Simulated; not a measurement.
# Ni (Fm-3m): ballistic conductance, part 2 of 4

Wanted: the ballistic conductance of Ni (Fm-3m) along low-index directions, as a figure of merit for narrow wires.

unnamed code; plane-wave DFT, PBE, PAW files, collinear spin; ballistic transport by layer matching (Landauer), zero bias.

So far, lead conductance per cell (G₀): step 3 (current along the normal of (100)) 1.46.

### Step 4. Current along the normal of (110)

System of this step: Ni. It takes space group Fm-3m (No. 225, cubic). Conventional cell: a = 3.524 Å, b = 3.524 Å, c = 3.524 Å, α = 90.00°, β = 90.00°, γ = 90.00°. Ni has 12 Ni at 2.49 Å nearest. built on the (1 1 0) plane.

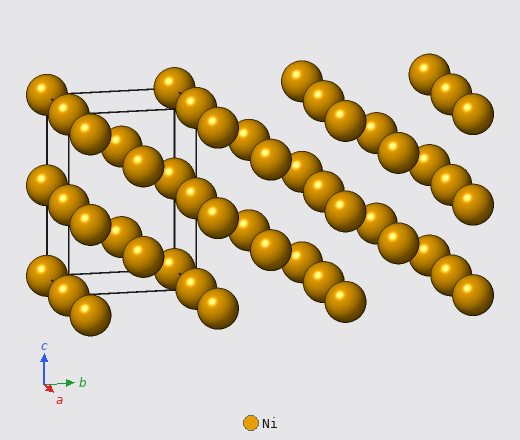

The cell of this step (nickel orange). 2×3×1 cells are drawn. Some periodic images of atoms are drawn too.

The input, input.yaml:

```yaml
crystal:
  lattice:
    - [2.4918442969, 0.0, 0.0]
    - [0.0, 3.524, 0.0]
    - [0.0, 0.0, 4.9836885938]
  atoms:
    - { symbol: Ni, position: [0.0, 0.0, 0.0], spin: 1.0 }
    - { symbol: Ni, position: [0.5, 0.5, 0.25], spin: 1.0 }
    - { symbol: Ni, position: [0.0, 0.0, 0.5], spin: 1.0 }
    - { symbol: Ni, position: [0.5, 0.5, 0.75], spin: 1.0 }
magnetization:
  spin_polarized: true
hamiltonian:
  xc: pbe
scf:
  occupations: { method: fermi_dirac, width: 0.05 }
kpoints:
  mp_grid: { grid: [16, 11, 8] }
output:
  transmission:
    leads: [[0, 0]]
    kmesh: [34, 24]
    e_range: [-0.27, 0.27]
    de: 0.036
```

On the command line:

```sh
$ dft run input.yaml --threads 4 --pin off --max-ram 14336MiB --backend cpu --events-out ev --progress --plain --runs-dir out
```

Numbers of over 12 decimals in the logs are rounded to 6 here.

Output:

```text
[...]
Crystal: 4 atoms, lattice volume = 43.763 Å³
Basis set: ecut = 420 eV, 839 PW (Γ)
Bands: 46, of which v1, the nominal top of the filled ones, is band 36 counted from 1 (35 counted from 0)
Symmetry: 32 space group operations
[...]
k-points: 270 of 1408
[...]
Starting moments: Σ|m| = 4 μB on 4 of 4 sites
[...]
SCF iter   1: F=—  HF=-23355.833494 eV  |F-HF|=—  |Δ(HF+E_count)|=         —  Δρ=5.18e-2 (↑3.67e-2 ↓5.18e-2)  dr2=2.02e0  dr2_m=4.57e-2  M=3.458 μB ∫|m|=3.686 μB  β_m=0.30  ethr=2.81e-3  ⟨swp⟩=1.3  Hψ=108684  notcnv=0
[...]
spin=Collinear: Kerker preconditioning applied to the charge; magnetization (m = ρ↑ − ρ↓) channel mixes plain (no charge-response kernel on spin).
SCF iter   2: F=—  HF=-23355.595860 eV  |F-HF|=—  |Δ(HF+E_count)|=   2.38e-1  Δρ=1.79e-2 (↑1.18e-2 ↓1.79e-2)  dr2=5.42e-2  dr2_m=3.04e-2  M=3.226 μB ∫|m|=3.484 μB  β_m=0.29  ethr=2.81e-3  ⟨swp⟩=2.0  Hψ=37972  notcnv=0
[...]
SCF iter  13: F=-23358.910484 eV  HF=-23358.910484 eV  |F-HF|=1.96e-10  |Δ(HF+E_count)|=  6.04e-10  Δρ=6.45e-7 (↑3.30e-7 ↓6.45e-7)  dr2=2.24e-10  dr2_m=1.21e-11  M=2.528 μB ∫|m|=2.896 μB  ethr=4.32e-12  ⟨swp⟩=6.4  Hψ=91095  notcnv=0
SCF 1 converged in 13 iterations: F = -23358.910484 eV  dr2 = 2.24e-10
[...]
transmission: 329 of 3276 steps passed
transmission: 658 of 3276 steps passed
[...]
transmission: 3276 of 3276 steps passed
SCF converged after 13 iterations
Magnetization: 2.5283 μB (37.2641 up, 34.7359 down)
Absolute magnetization: 2.8988 μB (∫|ρ↑−ρ↓|, with the PAW one-centre terms)
[...]
Per-site moments (μB) at R_I (Å): [(0.671198, 1.027886), (0.671198, 1.027886), (0.671198, 1.027886), (0.671198, 1.027886)]
Free energy (F): -23358.910484 eV
[...]
Internal energy: -23358.854051 eV  (E = F + TS)
E sigma→0 (E₀):  -23358.882267 eV
Entropy (-TS):   -0.056434 eV (-14.108 meV/atom)
Fermi energy:    18.061925 eV
[...]
--- Band table (eV; the first three rows and the last of 540) ---
  k-point 0 ↑: bands = [... 32 lower, 16.7892, 16.7910, 17.4997, 17.5726, 17.5726, 18.9771, 18.9771, 20.4008, ... 6 higher]
  k-point 1 ↑: bands = [... 32 lower, 16.7929, 16.8438, 17.3555, 17.4560, 17.5563, 18.1748, 20.1022, 20.7198, ... 6 higher]
  k-point 2 ↑: bands = [... 32 lower, 16.8058, 16.8865, 17.0222, 17.3334, 17.5079, 17.6178, 21.4941, 21.5611, ... 6 higher]
  k-point 269 ↓: bands = [... 32 lower, 18.1614, 18.1614, 18.1614, 18.1614, 21.5473, 21.5473, 21.5473, 21.5473, ... 6 higher]
--- Transmission ---
  basis      : 79 plane waves across, 7 finite elements along
  points     : 234, standing for a mesh of 34 x 24
[...]
crystal 0  : Ni4, at the sites [0, 0], period 4.9837 Å: whole cells are its period
[...]
filled         : 3.6 meV under the level at which it is neutral
    channels       : 1.123775e0 up, 3.034314e0 down
[...]
slowest decay  : 0.0211 /Å at (0.5000, 0.4167)
```

Elapsed: 6.6 min, on 4 threads of Arm Neoverse V1, shared host; peak memory 1 GiB.

This step gave:

```yaml
free_energy: -23358.9105 eV
energy_at_zero_smearing: -23358.8823 eV
magnetization: 2.528 μB
absolute_magnetization: 2.899 μB
site_moments: 0.6712, 0.6712, 0.6712, 0.6712 μB
cell_area: 8.781 Å²
ballistic_conductance_of_the_lead: 1.80e15 S/m²
estimated_errors_of_the_lead_s_conductance: 0, 1.5, 0.1 % (band edges, k-mesh, distance from neutral)
lead_conductance_per_cell: 2.040 G₀
```

Per spin. The open channels, zone mean by energy, zero at the Fermi level:

```csv
energy (eV),lead up,lead down
-0.270,1.02,2.55
-0.234,1.04,2.63
-0.198,1.07,2.71
-0.162,1.08,2.65
-0.126,1.09,2.82
-0.090,1.10,2.83
-0.054,1.10,2.88
-0.018,1.11,2.89
0.018,1.12,3.03
0.054,1.14,2.98
0.090,1.15,3.01
0.126,1.17,3.06
0.162,1.19,2.63
0.198,1.20,2.24
0.234,1.21,2.00
0.270,1.21,1.87
```

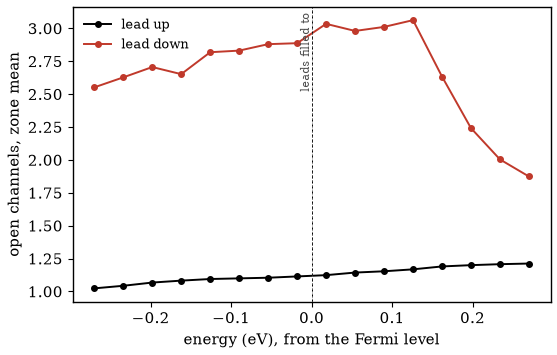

Open channels, zone mean against energy.

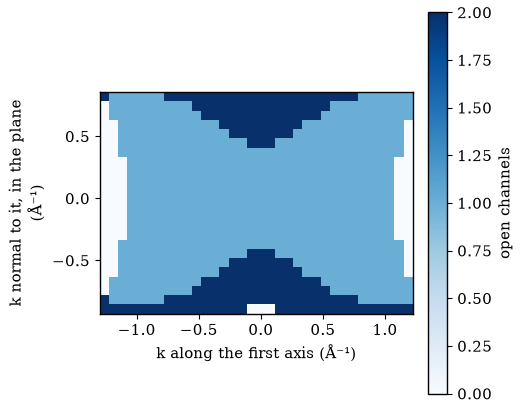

Open channels over k1 and k2. At -0.0180 eV from the Fermi level (the log's summary may quote the solved energy on the other side of it), spin up.

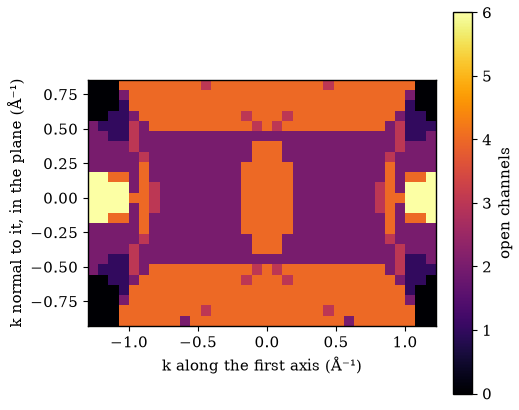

Open channels over k1 and k2. At -0.0180 eV from the Fermi level (the log's summary may quote the solved energy on the other side of it), spin down.

Spin up, k parallel (0, 0); listed up to 1.5 Å⁻¹. Im kz of the slowest decaying states against energy, zero at the Fermi level:

```csv
energy (eV),decay 1 (Å⁻¹),decay 2 (Å⁻¹),decay 3 (Å⁻¹),decay 4 (Å⁻¹)
-0.270,0.141,0.383,0.575,0.743
-0.234,0.151,0.404,0.619,0.747
-0.198,0.160,0.423,0.661,0.751
-0.162,0.168,0.441,0.700,0.755
-0.126,0.175,0.457,0.737,0.758
-0.090,0.181,0.473,0.762,0.772
-0.054,0.188,0.488,0.766,0.805
-0.018,0.193,0.502,0.770,0.837
0.018,0.198,0.516,0.773,0.868
0.054,0.203,0.528,0.777,0.898
0.090,0.207,0.541,0.781,0.923
0.126,0.212,0.552,0.784,0.931
0.162,0.215,0.564,0.788,0.938
0.198,0.219,0.575,0.791,0.945
0.234,0.222,0.585,0.795,0.952
0.270,0.225,0.595,0.798,0.959
```

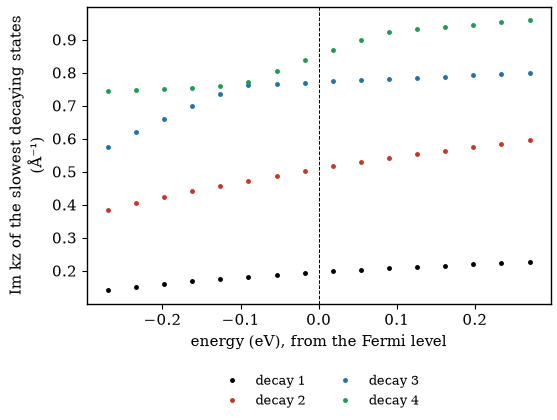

Im kz of the slowest decaying states, plotted against energy.

Spin down, k parallel (0, 0); listed up to 1.5 Å⁻¹. The Im kz of the slowest decaying states by energy, zero at the Fermi level:

```csv
energy (eV),decay 1 (Å⁻¹),decay 2 (Å⁻¹),decay 3 (Å⁻¹),decay 4 (Å⁻¹)
-0.270,0.580,0.656,0.832,1.23
-0.234,0.600,0.659,0.839,1.24
-0.198,0.620,0.662,0.846,1.25
-0.162,0.638,0.666,0.853,1.26
-0.126,0.655,0.669,0.860,1.27
-0.090,0.671,0.673,0.867,1.28
-0.054,0.676,0.687,0.873,1.29
-0.018,0.679,0.702,0.879,1.30
0.018,0.683,0.716,0.885,1.30
0.054,0.686,0.729,0.891,1.31
0.090,0.114,0.690,0.742,0.897
0.126,0.177,0.693,0.755,0.903
0.162,0.221,0.696,0.767,0.909
0.198,0.257,0.700,0.778,0.914
0.234,0.288,0.703,0.789,0.920
0.270,0.315,0.707,0.800,0.925
```

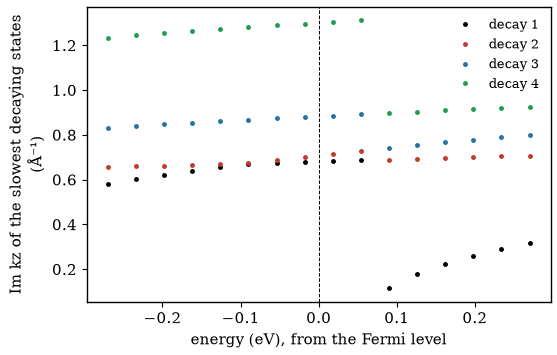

Im kz of the slowest decaying states, plotted against energy.

The ballistic conductance of the lead is 1.8e15 S/m², 1.3 % under the 1.8e15 S/m² of the last finished run, within the error estimates, leads' steps apart, of 1.7 and 1.5 %.

### Step 5. Current along the normal of (111)

System of this step: Ni. It takes space group Fm-3m (No. 225, cubic). The conventional cell has a = 3.524 Å, b = 3.524 Å, c = 3.524 Å, α = 90.00°, β = 90.00°, γ = 90.00°. Nearest to Ni lie 12 Ni at 2.49 Å. built on the (1 1 1) plane.

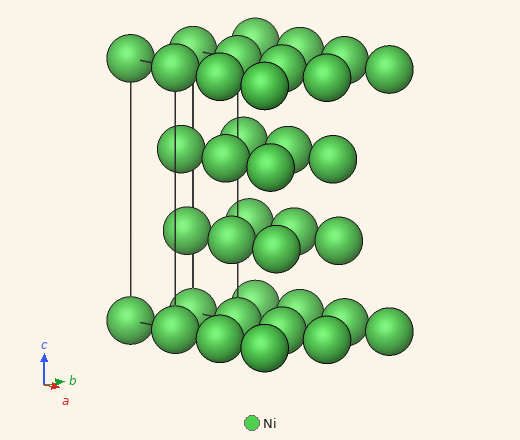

The cell of this step (nickel green). 3×2×1 cells are drawn. Some periodic images of atoms are drawn too.

The input, input.yaml:

```yaml
crystal:
  lattice:
    - [2.4918442969, 0.0, 0.0]
    - [-1.2459221485, 2.1580004634, 0.0]
    - [0.0, 0.0, 6.1037470459]
  atoms:
    - { symbol: Ni, position: [0.0, 0.0, 0.0], spin: 1.0 }
    - { symbol: Ni, position: [0.3333333333, 0.6666666667, 0.3333333333], spin: 1.0 }
    - { symbol: Ni, position: [0.6666666667, 0.3333333333, 0.6666666667], spin: 1.0 }
magnetization:
  spin_polarized: true
hamiltonian:
  xc: pbe
scf:
  occupations: { method: fermi_dirac, width: 0.05 }
kpoints:
  mp_grid: { grid: [18, 18, 7] }
output:
  transmission:
    leads: [[0, 0]]
    kmesh: [38, 38]
    e_range: [-0.27, 0.27]
    de: 0.036
```

Output:

```text
[...]
Crystal: 3 atoms, lattice volume = 32.822 Å³
Basis set: ecut = 420 eV, 603 PW (Γ)
Bands: 35, of which v1, the nominal top of the filled ones, is band 27 counted from 1 (26 counted from 0)
Symmetry: 36 space group operations
[...]
k-points: 229 of 2268
[...]
Starting moments: Σ|m| = 3 μB on 3 of 3 sites
[...]
SCF iter  12: F=-17519.184716 eV  HF=-17519.184716 eV  |F-HF|=1.22e-9  |Δ(HF+E_count)|=   3.94e-9  Δρ=2.05e-6 (↑7.82e-7 ↓2.05e-6)  dr2=1.49e-9  dr2_m=1.41e-10  M=1.899 μB ∫|m|=2.173 μB  ethr=1.84e-11  ⟨swp⟩=6.5  Hψ=47844  notcnv=0
SCF 1 converged in 12 iterations: F = -17519.184716 eV  dr2 = 1.49e-9
[...]
transmission: 224 of 2240 steps passed
transmission: 448 of 2240 steps passed
[...]
transmission: 2240 of 2240 steps passed
SCF converged after 12 iterations
Magnetization: 1.8989 μB (27.9494 up, 26.0506 down)
Absolute magnetization: 2.1755 μB (∫|ρ↑−ρ↓|, with the PAW one-centre terms)
[...]
Per-site moments (μB) at R_I (Å): [(0.671865, 1.027886), (0.671865, 1.027886), (0.671865, 1.027886)]
Free energy (F): -17519.184716 eV
[...]
Internal energy: -17519.143288 eV  (E = F + TS)
E sigma→0 (E₀):  -17519.164002 eV
Entropy (-TS):   -0.041428 eV (-13.809 meV/atom)
Fermi energy:    18.059891 eV
[...]
--- Band table (eV; the first three rows and the last of 458) ---
  k-point 0 ↑: bands = [... 23 lower, 15.7616, 16.7899, 16.7899, 17.1073, 17.1073, 17.1073, 17.1073, 28.4254, ... 4 higher]
  k-point 1 ↑: bands = [... 23 lower, 16.1612, 16.7812, 16.7812, 16.9529, 16.9529, 17.2562, 17.2562, 26.4529, ... 4 higher]
  k-point 2 ↑: bands = [... 23 lower, 16.7601, 16.7601, 16.8266, 16.8266, 16.9386, 17.3717, 17.3717, 24.8043, ... 4 higher]
  k-point 228 ↓: bands = [... 23 lower, 17.1710, 18.1937, 18.1937, 18.1937, 23.1266, 23.1266, 23.1266, 24.8164, ... 4 higher]
--- Transmission ---
  basis      : 55 plane waves across, 8 finite elements along
  points     : 140, standing for a mesh of 38 x 38
[...]
crystal 0  : Ni3, at the sites [0, 0], period 6.1037 Å: whole cells are its period
[...]
filled         : 4.8 meV under the level at which it is neutral
    channels       : 6.295014e-1 up, 1.704986e0 down
[...]
slowest decay  : 0.0247 /Å at (0.3158, 0.1316)
```

Wall time 1.7 min (4 threads); peak memory 0.68 GiB; 4.8 min of CPU time.

This step gave:

```
free energy                                : -17519.1847 eV
energy at zero smearing                    : -17519.1640 eV
magnetization                              : 1.899 μB
absolute magnetization                     : 2.176 μB
site moments                               : 0.6719, 0.6719, 0.6719 μB
cell area                                  : 5.377 Å²
ballistic conductance of the lead          : 1.70e15 S/m²
estimated errors of the lead's conductance : 0, 1.3, 0.2 % (band edges, k-mesh, distance from neutral)
lead conductance per cell                  : 1.180 G₀
```

Per spin. Table of open channels, zone mean by energy, zero at the Fermi level:

```csv
energy (eV),lead up,lead down
-0.270,0.571,1.50
-0.234,0.580,1.50
-0.198,0.588,1.54
-0.162,0.605,1.57
-0.126,0.617,1.52
-0.090,0.617,1.62
-0.054,0.642,1.69
-0.018,0.630,1.75
0.018,0.630,1.70
0.054,0.646,1.78
0.090,0.654,1.87
0.126,0.663,1.84
0.162,0.671,1.64
0.198,0.671,1.36
0.234,0.688,1.20
0.270,0.688,1.10
```

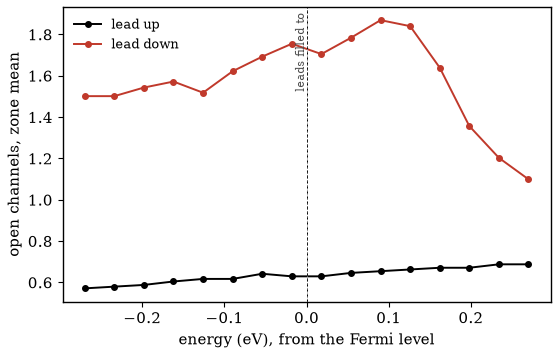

Open channels, zone mean, plotted against energy.

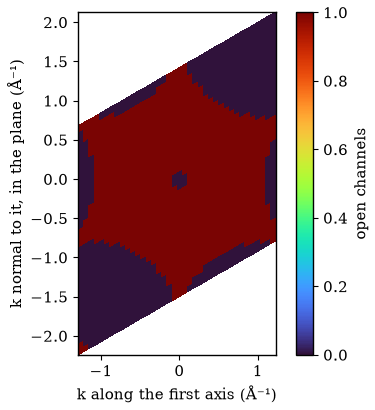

Open channels over k1 and k2. At -0.0180 eV from the Fermi level (the log's summary may quote the solved energy on the other side of it), spin up.

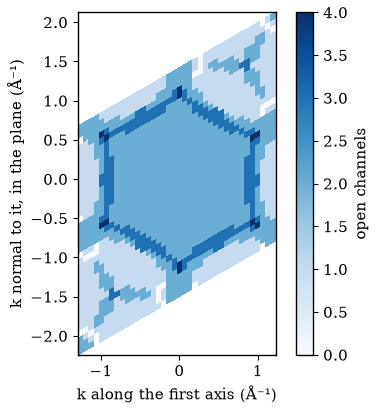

Open channels over k1 and k2. At -0.0180 eV from the Fermi level (the log's summary may quote the solved energy on the other side of it), spin down.

Spin up, k parallel (0, 0); listed up to 1.5 Å⁻¹. Table of Im kz of the slowest decaying states by energy, zero at the Fermi level:

```csv
energy (eV),decay 1 (Å⁻¹),decay 2 (Å⁻¹),decay 3 (Å⁻¹),decay 4 (Å⁻¹)
-0.270,0.0777,0.452,0.963,0.999
-0.234,0.0883,0.473,0.974,1.00
-0.198,0.0975,0.492,0.985,1.01
-0.162,0.106,0.510,0.995,1.01
-0.126,0.113,0.527,1.01,1.02
-0.090,0.120,0.543,1.01,1.02
-0.054,0.127,0.558,1.02,1.03
-0.018,0.133,0.573,1.03,1.03
0.018,0.138,0.587,1.04,1.04
0.054,0.143,0.601,1.04,1.05
0.090,0.148,0.614,1.04,1.06
0.126,0.153,0.626,1.05,1.07
0.162,0.157,0.638,1.05,1.08
0.198,0.162,0.650,1.06,1.08
0.234,0.166,0.661,1.06,1.09
0.270,0.170,0.672,1.06,1.10
```

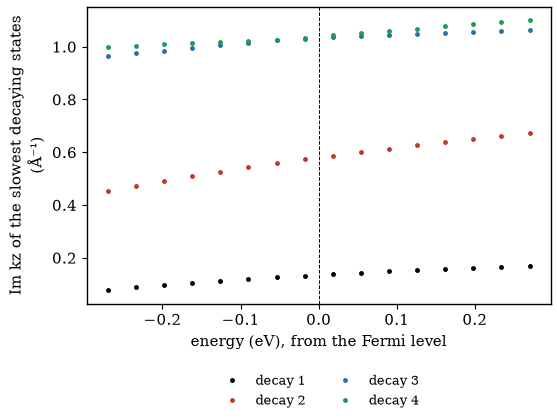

Im kz of the slowest decaying states, plotted against energy.

Spin down, k parallel (0, 0); listed up to 1.5 Å⁻¹. Table of Im kz of the slowest decaying states by energy, zero at the Fermi level:

```csv
energy (eV),decay 1 (Å⁻¹),decay 2 (Å⁻¹),decay 3 (Å⁻¹),decay 4 (Å⁻¹)
-0.270,0.107,0.684,0.844,-
-0.234,0.117,0.705,0.851,-
-0.198,0.125,0.725,0.858,-
-0.162,0.133,0.744,0.865,-
-0.126,0.140,0.762,0.872,-
-0.090,0.147,0.779,0.878,-
-0.054,0.153,0.796,0.885,-
-0.018,0.159,0.811,0.891,-
0.018,0.164,0.826,0.897,-
0.054,0.169,0.840,0.903,-
0.090,0.174,0.854,0.909,-
0.126,0.179,0.868,0.915,-
0.162,0.0430,0.183,0.880,0.921
0.198,0.152,0.187,0.893,0.926
0.234,0.191,0.209,0.905,0.932
0.270,0.195,0.253,0.917,0.937
```

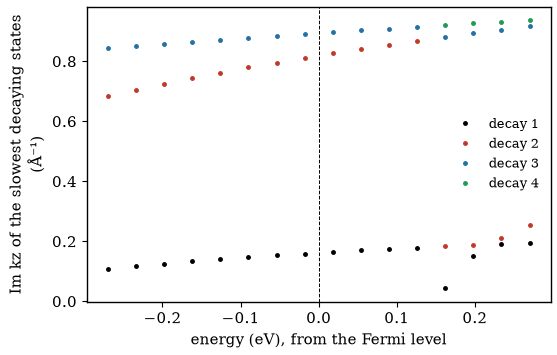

Im kz of the slowest decaying states against energy.

The ballistic conductance of the lead is 1.7e15 S/m², 5.6 % under the 1.8e15 S/m² of the last finished run.

(Part 2 of 4 ends here.)

[Logs are printed without paths, hosts, clocks, repeated set-up lines and the standing remarks that a program may print on its own settings, such as how far it seeks lower states.]

[Hosts, paths, dates, database ids (printed as entryN), source tags and the programs' standing remarks are cut or masked in the printed files.]
